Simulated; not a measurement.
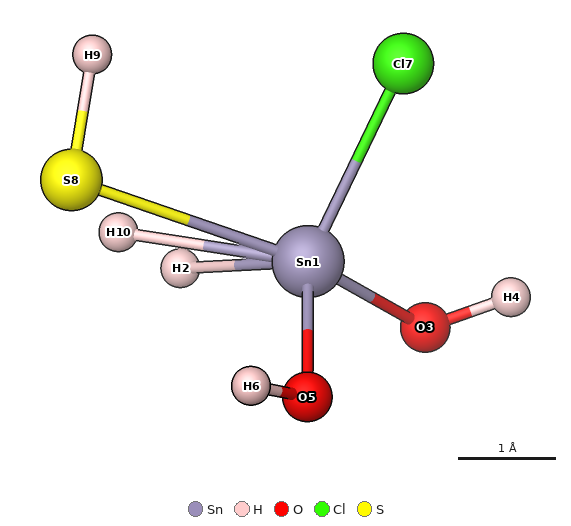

The structure as given in the input (ball-and-stick view, seen at a tilt; atoms are numbered from 1 in the order of the input). Sticks mark near contacts. Bond lengths as drawn: Cl–Sn 2.34 Å, H–O 0.95 Å, H–S 1.34 Å, H–Sn 1.94 to 2.14 Å, O–Sn 1.93 to 1.95 Å and S–Sn 2.73 Å.

## SnH5SClO2: molecular dynamics (part 1 of 4)

SnH5SClO2, computed with RHF/def2-SVP.

It belongs to a series of runs on one base structure; here: dynamics from the highest image of the converged band. Figures and captions count atoms from 1; the log counts them from 0 in places.

## Input file
```yaml
crystal:
  periodic: [false, false, false]
  atoms:
    - { symbol: Sn, position_ang: [-0.310208, -0.142951, -0.149726] }
    - { symbol: H, position_ang: [-0.157399, -0.346023, 1.769643] }
    - { symbol: O, position_ang: [1.635957, -0.1725, -0.139832] }
    - { symbol: H, position_ang: [2.06789, -0.602827, -0.863372] }
    - { symbol: O, position_ang: [-0.705834, 1.617401, -0.843106] }
    - { symbol: H, position_ang: [-1.620535, 1.85874, -0.878235] }
    - { symbol: Cl, position_ang: [-0.781137, -2.040528, -1.436159] }
    - { symbol: S, position_ang: [-2.720375, -0.251652, 1.122737] }
    - { symbol: H, position_ang: [-2.932782, -1.559565, 0.94338] }
    - { symbol: H, position_ang: [-1.146376, -0.363297, 1.804469] }
basis:
  gaussian: { orbitals: def2-SVP }
hamiltonian:
  xc: hf
md:
  timestep: 0.5
  n_steps: 200
  ensemble: nve
  temperature: 300.0
  initial_velocities: maxwell_boltzmann
  seed: 7735
```

Run on 2 threads of Intel Xeon (Granite Rapids), 32 GiB of memory available, shared host.

Launched with:
```bash
dft run input.yaml --threads 2 --pin off --max-ram 3072MiB --backend cpu --events-out ev --progress --plain --runs-dir out
```

## What the program printed
```
Engine: dft, x86_64-unknown-linux-gnu
Functional definition: HF
  exchange = exact_x
  correlation = 0
1268 factors; integrals over basis functions are off by at most 3.5e-4 eV
mean field evaluation 1: about -33263.1878 eV, gradient 4.9e1 eV
mean field evaluation 2: about -33263.1962 eV, gradient 4.9e1 eV
mean field evaluation 4: about -33268.2683 eV, gradient 3.0e0 eV
mean field evaluation 8: about -33268.3086 eV, gradient 9.9e-4 eV
mean field -33268.30858506 eV, -1222.5877904314 hartree, gradient 1.0e-5 eV, S^2 0.000000; 0 other end points of the search recorded, 0 dependent functions left out
the calculation of the forces begins
reference -33268.30858506 eV, -1222.5877904314 hartree; 38, 38 occupied and 77, 77 virtual orbitals, 1268 factors
md step     0: t =     0.00 fs  T =   300.0 K  F+E_penalty+E_count = -33268.30858506 eV  E_kin = 0.310224 eV  conserved = -33267.99836106 eV  (32 SCF iters)
these checks for a lower state are left out or cut short: starts, cluster_reference, orbital_swaps, neighbouring_geometries, increment
1268 factors; integrals over basis functions are off by at most 3.6e-4 eV
mean field evaluation 16: about -33268.3028 eV, gradient 1.7e-4 eV
mean field -33268.30281261 eV, -1222.5875782979 hartree, gradient 8.2e-6 eV, S^2 0.000000; 0 other end points of the search recorded, 0 dependent functions left out
the calculation of the forces begins
reference -33268.30281261 eV, -1222.5875782979 hartree; 38, 38 occupied and 77, 77 virtual orbitals, 1268 factors
md step     1: t =     0.50 fs  T =   294.6 K  F+E_penalty+E_count = -33268.30281261 eV  E_kin = 0.304676 eV  conserved = -33267.99813616 eV  (31 SCF iters)
[... from here on the SCF iterations and repeated set-up lines of each step are left out, up to the last step ...]
md step     2: t =     1.00 fs  T =   282.3 K  F+E_penalty+E_count = -33268.28955239 eV  E_kin = 0.291910 eV  conserved = -33267.99764261 eV  (31 SCF iters)
md step     3: t =     1.50 fs  T =   270.1 K  F+E_penalty+E_count = -33268.27641173 eV  E_kin = 0.279271 eV  conserved = -33267.99714121 eV  (29 SCF iters)
md step     4: t =     2.00 fs  T =   265.4 K  F+E_penalty+E_count = -33268.27124894 eV  E_kin = 0.274414 eV  conserved = -33267.99683516 eV  (30 SCF iters)
md step     5: t =     2.50 fs  T =   272.8 K  F+E_penalty+E_count = -33268.27892395 eV  E_kin = 0.282112 eV  conserved = -33267.99681240 eV  (30 SCF iters)
md step     6: t =     3.00 fs  T =   292.8 K  F+E_penalty+E_count = -33268.29985733 eV  E_kin = 0.302817 eV  conserved = -33267.99704027 eV  (30 SCF iters)
md step     7: t =     3.50 fs  T =   322.2 K  F+E_penalty+E_count = -33268.33055676 eV  E_kin = 0.333168 eV  conserved = -33267.99738909 eV  (30 SCF iters)
md step     8: t =     4.00 fs  T =   355.9 K  F+E_penalty+E_count = -33268.36574465 eV  E_kin = 0.368067 eV  conserved = -33267.99767751 eV  (30 SCF iters)
md step     9: t =     4.50 fs  T =   390.3 K  F+E_penalty+E_count = -33268.40131054 eV  E_kin = 0.403554 eV  conserved = -33267.99775632 eV  (30 SCF iters)
md step    10: t =     5.00 fs  T =   424.6 K  F+E_penalty+E_count = -33268.43667841 eV  E_kin = 0.439029 eV  conserved = -33267.99764905 eV  (30 SCF iters)
md step    11: t =     5.50 fs  T =   461.1 K  F+E_penalty+E_count = -33268.47445687 eV  E_kin = 0.476802 eV  conserved = -33267.99765472 eV  (30 SCF iters)
md step    12: t =     6.00 fs  T =   500.9 K  F+E_penalty+E_count = -33268.51611342 eV  E_kin = 0.517960 eV  conserved = -33267.99815372 eV  (30 SCF iters)
md step    13: t =     6.50 fs  T =   539.5 K  F+E_penalty+E_count = -33268.55686782 eV  E_kin = 0.557848 eV  conserved = -33267.99902019 eV  (30 SCF iters)
md step    14: t =     7.00 fs  T =   569.4 K  F+E_penalty+E_count = -33268.58804643 eV  E_kin = 0.588768 eV  conserved = -33267.99927888 eV  (30 SCF iters)
md step    15: t =     7.50 fs  T =   592.3 K  F+E_penalty+E_count = -33268.61054525 eV  E_kin = 0.612453 eV  conserved = -33267.99809221 eV  (30 SCF iters)
md step    16: t =     8.00 fs  T =   626.6 K  F+E_penalty+E_count = -33268.64452232 eV  E_kin = 0.647983 eV  conserved = -33267.99653891 eV  (29 SCF iters)
md step    17: t =     8.50 fs  T =   692.3 K  F+E_penalty+E_count = -33268.71269557 eV  E_kin = 0.715886 eV  conserved = -33267.99680970 eV  (30 SCF iters)
md step    18: t =     9.00 fs  T =   785.3 K  F+E_penalty+E_count = -33268.81083053 eV  E_kin = 0.812062 eV  conserved = -33267.99876902 eV  (30 SCF iters)
md step    19: t =     9.50 fs  T =   879.6 K  F+E_penalty+E_count = -33268.90977622 eV  E_kin = 0.909567 eV  conserved = -33268.00020902 eV  (29 SCF iters)
md step    20: t =    10.00 fs  T =   953.5 K  F+E_penalty+E_count = -33268.98608694 eV  E_kin = 0.985978 eV  conserved = -33268.00010880 eV  (30 SCF iters)
md step    21: t =    10.50 fs  T =  1005.1 K  F+E_penalty+E_count = -33269.03846439 eV  E_kin = 1.039356 eV  conserved = -33267.99910857 eV  (32 SCF iters)
md step    22: t =    11.00 fs  T =  1046.4 K  F+E_penalty+E_count = -33269.08021138 eV  E_kin = 1.082108 eV  conserved = -33267.99810318 eV  (30 SCF iters)
md step    23: t =    11.50 fs  T =  1091.3 K  F+E_penalty+E_count = -33269.12604394 eV  E_kin = 1.128518 eV  conserved = -33267.99752591 eV  (30 SCF iters)
md step    24: t =    12.00 fs  T =  1148.3 K  F+E_penalty+E_count = -33269.18483448 eV  E_kin = 1.187413 eV  conserved = -33267.99742124 eV  (30 SCF iters)
md step    25: t =    12.50 fs  T =  1219.1 K  F+E_penalty+E_count = -33269.25830372 eV  E_kin = 1.260600 eV  conserved = -33267.99770382 eV  (30 SCF iters)
md step    26: t =    13.00 fs  T =  1299.4 K  F+E_penalty+E_count = -33269.34202559 eV  E_kin = 1.343668 eV  conserved = -33267.99835743 eV  (30 SCF iters)
md step    27: t =    13.50 fs  T =  1379.4 K  F+E_penalty+E_count = -33269.42582161 eV  E_kin = 1.426385 eV  conserved = -33267.99943627 eV  (30 SCF iters)
md step    28: t =    14.00 fs  T =  1444.0 K  F+E_penalty+E_count = -33269.49384033 eV  E_kin = 1.493178 eV  conserved = -33268.00066209 eV  (30 SCF iters)
md step    29: t =    14.50 fs  T =  1478.9 K  F+E_penalty+E_count = -33269.53022112 eV  E_kin = 1.529333 eV  conserved = -33268.00088844 eV  (30 SCF iters)
md step    30: t =    15.00 fs  T =  1486.6 K  F+E_penalty+E_count = -33269.53623556 eV  E_kin = 1.537309 eV  conserved = -33267.99892703 eV  (30 SCF iters)
md step    31: t =    15.50 fs  T =  1496.8 K  F+E_penalty+E_count = -33269.54408821 eV  E_kin = 1.547773 eV  conserved = -33267.99631526 eV  (30 SCF iters)
md step    32: t =    16.00 fs  T =  1542.3 K  F+E_penalty+E_count = -33269.59159604 eV  E_kin = 1.594896 eV  conserved = -33267.99670014 eV  (30 SCF iters)
md step    33: t =    16.50 fs  T =  1617.9 K  F+E_penalty+E_count = -33269.67280550 eV  E_kin = 1.673055 eV  conserved = -33267.99975059 eV  (30 SCF iters)
md step    34: t =    17.00 fs  T =  1683.8 K  F+E_penalty+E_count = -33269.74273690 eV  E_kin = 1.741144 eV  conserved = -33268.00159320 eV  (30 SCF iters)
md step    35: t =    17.50 fs  T =  1711.6 K  F+E_penalty+E_count = -33269.77076843 eV  E_kin = 1.769913 eV  conserved = -33268.00085558 eV  (30 SCF iters)
md step    36: t =    18.00 fs  T =  1706.8 K  F+E_penalty+E_count = -33269.76386909 eV  E_kin = 1.764945 eV  conserved = -33267.99892422 eV  (30 SCF iters)
md step    37: t =    18.50 fs  T =  1694.2 K  F+E_penalty+E_count = -33269.74919051 eV  E_kin = 1.751911 eV  conserved = -33267.99727917 eV  (30 SCF iters)
md step    38: t =    19.00 fs  T =  1697.2 K  F+E_penalty+E_count = -33269.75154199 eV  E_kin = 1.754999 eV  conserved = -33267.99654338 eV  (31 SCF iters)
md step    39: t =    19.50 fs  T =  1726.8 K  F+E_penalty+E_count = -33269.78244556 eV  E_kin = 1.785690 eV  conserved = -33267.99675589 eV  (31 SCF iters)
md step    40: t =    20.00 fs  T =  1780.2 K  F+E_penalty+E_count = -33269.83861718 eV  E_kin = 1.840864 eV  conserved = -33267.99775315 eV  (30 SCF iters)
md step    41: t =    20.50 fs  T =  1842.7 K  F+E_penalty+E_count = -33269.90466886 eV  E_kin = 1.905470 eV  conserved = -33267.99919869 eV  (30 SCF iters)
md step    42: t =    21.00 fs  T =  1893.1 K  F+E_penalty+E_count = -33269.95828942 eV  E_kin = 1.957640 eV  conserved = -33268.00064946 eV  (30 SCF iters)
md step    43: t =    21.50 fs  T =  1912.1 K  F+E_penalty+E_count = -33269.97846713 eV  E_kin = 1.977234 eV  conserved = -33268.00123272 eV  (32 SCF iters)
md step    44: t =    22.00 fs  T =  1895.2 K  F+E_penalty+E_count = -33269.95961789 eV  E_kin = 1.959797 eV  conserved = -33267.99982068 eV  (30 SCF iters)
md step    45: t =    22.50 fs  T =  1866.6 K  F+E_penalty+E_count = -33269.92685409 eV  E_kin = 1.930192 eV  conserved = -33267.99666201 eV  (30 SCF iters)
md step    46: t =    23.00 fs  T =  1869.2 K  F+E_penalty+E_count = -33269.92799209 eV  E_kin = 1.932922 eV  conserved = -33267.99507049 eV  (29 SCF iters)
md step    47: t =    23.50 fs  T =  1922.4 K  F+E_penalty+E_count = -33269.98542911 eV  E_kin = 1.987916 eV  conserved = -33267.99751325 eV  (31 SCF iters)
md step    48: t =    24.00 fs  T =  1994.7 K  F+E_penalty+E_count = -33270.06369722 eV  E_kin = 2.062632 eV  conserved = -33268.00106538 eV  (31 SCF iters)
md step    49: t =    24.50 fs  T =  2037.6 K  F+E_penalty+E_count = -33270.10911698 eV  E_kin = 2.107064 eV  conserved = -33268.00205317 eV  (31 SCF iters)
md step    50: t =    25.00 fs  T =  2033.0 K  F+E_penalty+E_count = -33270.10282654 eV  E_kin = 2.102306 eV  conserved = -33268.00052081 eV  (31 SCF iters)
md step    51: t =    25.50 fs  T =  1998.4 K  F+E_penalty+E_count = -33270.06473080 eV  E_kin = 2.066485 eV  conserved = -33267.99824541 eV  (30 SCF iters)
md step    52: t =    26.00 fs  T =  1965.0 K  F+E_penalty+E_count = -33270.02853516 eV  E_kin = 2.031993 eV  conserved = -33267.99654204 eV  (31 SCF iters)
md step    53: t =    26.50 fs  T =  1958.1 K  F+E_penalty+E_count = -33270.02074258 eV  E_kin = 2.024834 eV  conserved = -33267.99590874 eV  (31 SCF iters)
md step    54: t =    27.00 fs  T =  1987.5 K  F+E_penalty+E_count = -33270.05157497 eV  E_kin = 2.055210 eV  conserved = -33267.99636535 eV  (31 SCF iters)
md step    55: t =    27.50 fs  T =  2046.2 K  F+E_penalty+E_count = -33270.11368124 eV  E_kin = 2.115897 eV  conserved = -33267.99778464 eV  (31 SCF iters)
md step    56: t =    28.00 fs  T =  2112.8 K  F+E_penalty+E_count = -33270.18464131 eV  E_kin = 2.184847 eV  conserved = -33267.99979444 eV  (29 SCF iters)
md step    57: t =    28.50 fs  T =  2158.5 K  F+E_penalty+E_count = -33270.23367499 eV  E_kin = 2.232101 eV  conserved = -33268.00157428 eV  (30 SCF iters)
md step    58: t =    29.00 fs  T =  2160.3 K  F+E_penalty+E_count = -33270.23557790 eV  E_kin = 2.233889 eV  conserved = -33268.00168875 eV  (29 SCF iters)
md step    59: t =    29.50 fs  T =  2121.2 K  F+E_penalty+E_count = -33270.19248809 eV  E_kin = 2.193470 eV  conserved = -33267.99901767 eV  (28 SCF iters)
md step    60: t =    30.00 fs  T =  2081.1 K  F+E_penalty+E_count = -33270.14729571 eV  E_kin = 2.152047 eV  conserved = -33267.99524854 eV  (31 SCF iters)
md step    61: t =    30.50 fs  T =  2089.4 K  F+E_penalty+E_count = -33270.15531377 eV  E_kin = 2.160571 eV  conserved = -33267.99474294 eV  (30 SCF iters)
md step    62: t =    31.00 fs  T =  2152.0 K  F+E_penalty+E_count = -33270.22359290 eV  E_kin = 2.225306 eV  conserved = -33267.99828675 eV  (30 SCF iters)
md step    63: t =    31.50 fs  T =  2223.3 K  F+E_penalty+E_count = -33270.30069596 eV  E_kin = 2.299072 eV  conserved = -33268.00162416 eV  (29 SCF iters)
md step    64: t =    32.00 fs  T =  2256.0 K  F+E_penalty+E_count = -33270.33486066 eV  E_kin = 2.332848 eV  conserved = -33268.00201310 eV  (64 SCF iters)
md step    65: t =    32.50 fs  T =  2239.7 K  F+E_penalty+E_count = -33270.31623839 eV  E_kin = 2.316007 eV  conserved = -33268.00023153 eV  (41 SCF iters)
md step    66: t =    33.00 fs  T =  2196.6 K  F+E_penalty+E_count = -33270.26944391 eV  E_kin = 2.271468 eV  conserved = -33267.99797598 eV  (40 SCF iters)
md step    67: t =    33.50 fs  T =  2158.8 K  F+E_penalty+E_count = -33270.22867392 eV  E_kin = 2.232341 eV  conserved = -33267.99633308 eV  (40 SCF iters)
md step    68: t =    34.00 fs  T =  2150.8 K  F+E_penalty+E_count = -33270.21981070 eV  E_kin = 2.224067 eV  conserved = -33267.99574404 eV  (40 SCF iters)
md step    69: t =    34.50 fs  T =  2181.6 K  F+E_penalty+E_count = -33270.25229052 eV  E_kin = 2.255972 eV  conserved = -33267.99631822 eV  (40 SCF iters)
md step    70: t =    35.00 fs  T =  2242.6 K  F+E_penalty+E_count = -33270.31695976 eV  E_kin = 2.319003 eV  conserved = -33267.99795714 eV  (40 SCF iters)
md step    71: t =    35.50 fs  T =  2309.2 K  F+E_penalty+E_count = -33270.38807493 eV  E_kin = 2.387847 eV  conserved = -33268.00022757 eV  (40 SCF iters)
md step    72: t =    36.00 fs  T =  2349.2 K  F+E_penalty+E_count = -33270.43130629 eV  E_kin = 2.429278 eV  conserved = -33268.00202856 eV  (40 SCF iters)
md step    73: t =    36.50 fs  T =  2340.5 K  F+E_penalty+E_count = -33270.42189419 eV  E_kin = 2.420279 eV  conserved = -33268.00161477 eV  (39 SCF iters)
md step    74: t =    37.00 fs  T =  2293.6 K  F+E_penalty+E_count = -33270.37006527 eV  E_kin = 2.371803 eV  conserved = -33267.99826253 eV  (40 SCF iters)
md step    75: t =    37.50 fs  T =  2255.8 K  F+E_penalty+E_count = -33270.32752462 eV  E_kin = 2.332652 eV  conserved = -33267.99487254 eV  (40 SCF iters)
md step    76: t =    38.00 fs  T =  2270.5 K  F+E_penalty+E_count = -33270.34343131 eV  E_kin = 2.347915 eV  conserved = -33267.99551592 eV  (40 SCF iters)
md step    77: t =    38.50 fs  T =  2330.4 K  F+E_penalty+E_count = -33270.40890361 eV  E_kin = 2.409785 eV  conserved = -33267.99911838 eV  (40 SCF iters)
md step    78: t =    39.00 fs  T =  2387.9 K  F+E_penalty+E_count = -33270.47084906 eV  E_kin = 2.469277 eV  conserved = -33268.00157217 eV  (40 SCF iters)
md step    79: t =    39.50 fs  T =  2406.0 K  F+E_penalty+E_count = -33270.48948876 eV  E_kin = 2.488024 eV  conserved = -33268.00146508 eV  (39 SCF iters)
md step    80: t =    40.00 fs  T =  2381.8 K  F+E_penalty+E_count = -33270.46282552 eV  E_kin = 2.463005 eV  conserved = -33267.99982054 eV  (39 SCF iters)
md step    81: t =    40.50 fs  T =  2336.7 K  F+E_penalty+E_count = -33270.41422217 eV  E_kin = 2.416317 eV  conserved = -33267.99790525 eV  (40 SCF iters)
md step    82: t =    41.00 fs  T =  2298.2 K  F+E_penalty+E_count = -33270.37300550 eV  E_kin = 2.376499 eV  conserved = -33267.99650642 eV  (40 SCF iters)
md step    83: t =    41.50 fs  T =  2287.2 K  F+E_penalty+E_count = -33270.36116497 eV  E_kin = 2.365126 eV  conserved = -33267.99603853 eV  (30 SCF iters)
md step    84: t =    42.00 fs  T =  2310.6 K  F+E_penalty+E_count = -33270.38604479 eV  E_kin = 2.389353 eV  conserved = -33267.99669153 eV  (29 SCF iters)
md step    85: t =    42.50 fs  T =  2358.4 K  F+E_penalty+E_count = -33270.43722911 eV  E_kin = 2.438822 eV  conserved = -33267.99840670 eV  (29 SCF iters)
md step    86: t =    43.00 fs  T =  2405.5 K  F+E_penalty+E_count = -33270.48814815 eV  E_kin = 2.487516 eV  conserved = -33268.00063244 eV  (29 SCF iters)
md step    87: t =    43.50 fs  T =  2421.4 K  F+E_penalty+E_count = -33270.50595139 eV  E_kin = 2.503945 eV  conserved = -33268.00200682 eV  (29 SCF iters)
md step    88: t =    44.00 fs  T =  2390.8 K  F+E_penalty+E_count = -33270.47306279 eV  E_kin = 2.472250 eV  conserved = -33268.00081322 eV  (28 SCF iters)
md step    89: t =    44.50 fs  T =  2333.9 K  F+E_penalty+E_count = -33270.41076704 eV  E_kin = 2.413438 eV  conserved = -33267.99732950 eV  (28 SCF iters)
md step    90: t =    45.00 fs  T =  2297.5 K  F+E_penalty+E_count = -33270.37113092 eV  E_kin = 2.375821 eV  conserved = -33267.99530962 eV  (29 SCF iters)
md step    91: t =    45.50 fs  T =  2307.8 K  F+E_penalty+E_count = -33270.38353901 eV  E_kin = 2.386417 eV  conserved = -33267.99712199 eV  (29 SCF iters)
md step    92: t =    46.00 fs  T =  2342.8 K  F+E_penalty+E_count = -33270.42259234 eV  E_kin = 2.422592 eV  conserved = -33268.00000053 eV  (28 SCF iters)
md step    93: t =    46.50 fs  T =  2362.8 K  F+E_penalty+E_count = -33270.44445369 eV  E_kin = 2.443374 eV  conserved = -33268.00107987 eV  (28 SCF iters)
md step    94: t =    47.00 fs  T =  2348.7 K  F+E_penalty+E_count = -33270.42920124 eV  E_kin = 2.428781 eV  conserved = -33268.00042060 eV  (27 SCF iters)
md step    95: t =    47.50 fs  T =  2306.4 K  F+E_penalty+E_count = -33270.38404849 eV  E_kin = 2.384986 eV  conserved = -33267.99906221 eV  (28 SCF iters)
md step    96: t =    48.00 fs  T =  2254.4 K  F+E_penalty+E_count = -33270.32892944 eV  E_kin = 2.331233 eV  conserved = -33267.99769653 eV  (29 SCF iters)
md step    97: t =    48.50 fs  T =  2212.8 K  F+E_penalty+E_count = -33270.28498051 eV  E_kin = 2.288249 eV  conserved = -33267.99673112 eV  (30 SCF iters)
md step    98: t =    49.00 fs  T =  2195.9 K  F+E_penalty+E_count = -33270.26725558 eV  E_kin = 2.270757 eV  conserved = -33267.99649824 eV  (29 SCF iters)
md step    99: t =    49.50 fs  T =  2206.7 K  F+E_penalty+E_count = -33270.27915912 eV  E_kin = 2.281921 eV  conserved = -33267.99723830 eV  (29 SCF iters)
md step   100: t =    50.00 fs  T =  2233.9 K  F+E_penalty+E_count = -33270.30894710 eV  E_kin = 2.310054 eV  conserved = -33267.99889355 eV  (29 SCF iters)
md step   101: t =    50.50 fs  T =  2254.0 K  F+E_penalty+E_count = -33270.33155822 eV  E_kin = 2.330812 eV  conserved = -33268.00074648 eV  (28 SCF iters)
md step   102: t =    51.00 fs  T =  2243.2 K  F+E_penalty+E_count = -33270.32086184 eV  E_kin = 2.319618 eV  conserved = -33268.00124367 eV  (39 SCF iters)
md step   103: t =    51.50 fs  T =  2198.9 K  F+E_penalty+E_count = -33270.27294997 eV  E_kin = 2.273802 eV  conserved = -33267.99914807 eV  (27 SCF iters)
md step   104: t =    52.00 fs  T =  2151.7 K  F+E_penalty+E_count = -33270.22115926 eV  E_kin = 2.224978 eV  conserved = -33267.99618104 eV  (30 SCF iters)
md step   105: t =    52.50 fs  T =  2139.5 K  F+E_penalty+E_count = -33270.20851449 eV  E_kin = 2.212368 eV  conserved = -33267.99614646 eV  (28 SCF iters)
```

Cost: the run behind this (10 atoms in its input) took 5 min of wall time on 2 threads of Intel Xeon 6975P-C (Granite Rapids). The machine was shared, so the time is rough. The program was a development build.
